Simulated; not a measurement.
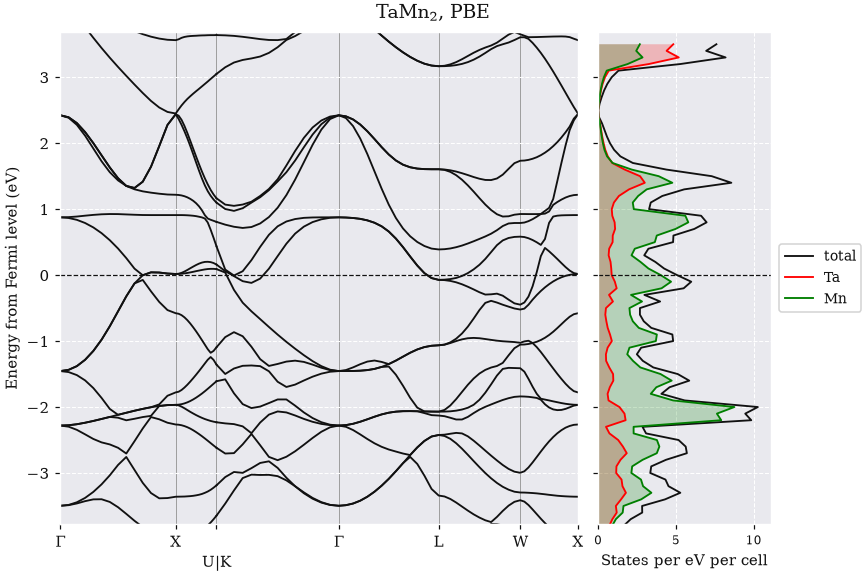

Band structure and density of states. Energies are counted from the Fermi level. The partial curves are projected on Löwdin-orthogonalised atomic shells.

Calculation on TaMn₂, space group F-43m (No. 216), 3 atoms in the cell.

Computed with an electronic-structure code: DFT PBE, scalar-relativistic, plane waves, PAW, no spin polarisation, 14×14×14 k mesh, 420 eV cutoff.

Q: Metal, semiconductor or insulator?

A: A metal: bands cross the Fermi level along this path.

Q: Which states dominate at the Fermi level?

A: By projected weight, the states within 0.3 eV of the Fermi level are Mn (80 %) and Ta (20 %).

Q: What is the density of states at the Fermi level?

A: The density of states at the Fermi level is about 4.9 per eV and cell (mean within 0.25 eV), or 1.6 per atom.

The run has no spin polarisation, so a magnetic state may lie lower. The structure is an invented one, so it need not be a known or stable phase. Spin-orbit coupling is left out, which matters for Ta.

The PBE single point behind this (3 atoms in its input) took 20 s of wall time on 4 threads of Arm Neoverse V1, with a peak memory of 0.46 GiB. The host was shared with other jobs. The program was a development build.
